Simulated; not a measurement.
**Geometry relaxation of Ta**

The run: geometry relaxation of Ta (P3m1, 12 atoms in the cell). Method and program: DFT PBE, scalar-relativistic, plane waves, PAW.

The structure was built on a prototype by a generator; it need not be a known phase. The run did not end well. It belongs to a series of runs on one base structure; here: stacking ABCBABCACBCB. Figures and captions count atoms from 1; the log counts them from 0 in places.

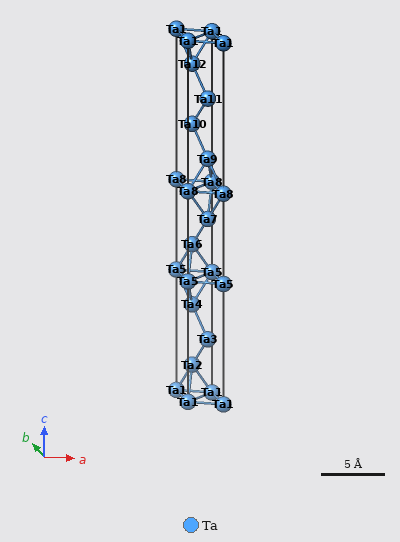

Fig. 1: The structure as given in the input (ball-and-stick view of the cell of the calculation, seen at an oblique angle; atoms are numbered from 1 in the order of the input). Near neighbours in the crystal (not all of them lie inside the picture): Ta has 12 Ta at 2.90 to 3.07 Å.

Input
```yaml
crystal:
  lattice:
    - [2.9002948622, 0.0, 0.0]
    - [-1.4501474311, 2.5117290291, 0.0]
    - [0.0, 0.0, 30.8551793564]
  atoms:
    - { symbol: Ta, position: [0.0, 0.0, 0.0] }
    - { symbol: Ta, position: [0.3333333333, 0.6666666667, 0.0833333333] }
    - { symbol: Ta, position: [0.6666666667, 0.3333333333, 0.1666666667] }
    - { symbol: Ta, position: [0.3333333333, 0.6666666667, 0.25] }
    - { symbol: Ta, position: [0.0, 0.0, 0.3333333333] }
    - { symbol: Ta, position: [0.3333333333, 0.6666666667, 0.4166666667] }
    - { symbol: Ta, position: [0.6666666667, 0.3333333333, 0.5] }
    - { symbol: Ta, position: [0.0, 0.0, 0.5833333333] }
    - { symbol: Ta, position: [0.6666666667, 0.3333333333, 0.6666666667] }
    - { symbol: Ta, position: [0.3333333333, 0.6666666667, 0.75] }
    - { symbol: Ta, position: [0.6666666667, 0.3333333333, 0.8333333333] }
    - { symbol: Ta, position: [0.3333333333, 0.6666666667, 0.9166666667] }
basis:
  ecutwfc: 420
kpoints:
  mp_grid: { grid: [18, 18, 2] }
hamiltonian:
  xc: pbe
scf:
  occupations: { method: gaussian, width: 0.1 }
output:
  forces: true
  stress: true
  eigenvalues: true
  populations: true
relax:
  adjacent_minimum: "off"
  f_tol: 0.01
  max_steps: 45
  cell: { stress_tol: 0.05 }
```

Launch command:
```bash
dft run input.yaml --threads 1 --pin off --max-ram 2560MiB --backend cpu --events-out ev --progress --plain --runs-dir out
```

The program's output
```
Engine: dft, x86_64-unknown-linux-gnu
Pseudopotentials: kind: paw
Pseudopotential: Ta, paw, valence charge 13, recommended cutoff 420 eV (normal), Ta.paw
Functional definition: PBE
  parameter kappa = 0.804
  parameter beta = 0.06672455060314922
  exchange = pbe_x(kappa = kappa, mu = beta*pi^2/3)
  correlation = pbe_c(beta = beta)
Crystal: 12 atoms, lattice volume = 224.772 Å³
Basis set: ecut = 420 eV, 4399 PW (Γ), exchange–correlation on 40×40×432 points (8 copies of the dense FFT grid, shifted against one another)
Bands: 94, of which v1, the nominal top of the filled ones, is band 78 counted from 1 (77 counted from 0)
Symmetry: 6 space group operations
Space group: P3m1 (ITA 156), of the structure as read, at distance tolerance 6.1e-5 Å
k-points: 74 of 648 (time reversal used)
Non-local potential: Ta, projectors of the file, l = 0: 3, l = 1: 2, l = 2: 2, l = 3: 1
PAW form: soft (Blöchl's): semilocal exchange-correlation on the pseudo side does not see the compensation charge
PAW one-centre angular grid: Ta, 590 points (default); XC on 64 Gauss nodes
Initial density: superposition of atomic densities (neutral atoms: chi_scale 0, normalization atom), corrected by the library's trained network
Initial wavefunctions: pseudopotential atomic-orbital guess
Functional: x = pbe(κ = 0.804, μ = 0.2195149727645171), c = pbe(β = 0.06672455060314922)
SCF iter   1: F=—  HF=-119183.907622 eV  |F-HF|=—  |Δ(HF+E_count)|=         —  Δρ=5.11e-3  dr2=3.13e-1  ethr=1.77e-3  ⟨swp⟩=5.9  Hψ=27482  notcnv=0
preconditioner: auto → Kerker (q_TF=auto, 2.567 Å⁻¹)  [metal: Δε(μ)=0.003 eV  Ē_g=3.742 eV  σ=0.100 eV  W_gap=0.02  n_scr=54 (ndim 8)  ℏωp=19.2 eV  f_vac=0.000  D(μ)=14.48/eV (n_scr^D=170)]
SCF iter   2: F=—  HF=-119183.897270 eV  |F-HF|=—  |Δ(HF+E_count)|=   1.04e-2  Δρ=2.87e-3  dr2=6.82e-2  ethr=2.00e-4  ⟨swp⟩=1.1  Hψ=8088  notcnv=0  defer=4
Error: SIGTERM received: cancelled by the caller after 2 completed SCF iterations
```

Outcome

- outcome: stopped at the time limit
- space group (tolerance 0.01 Å): P3m1 (156)
- hardware: 1 thread of Intel Xeon @ 2.50GHz (Skylake/Cascade Lake), 189 GiB of memory available, shared host
- wall time: 70 s
- peak memory: 1.2 GiB

The run was cut off by its time limit, so the output is incomplete.
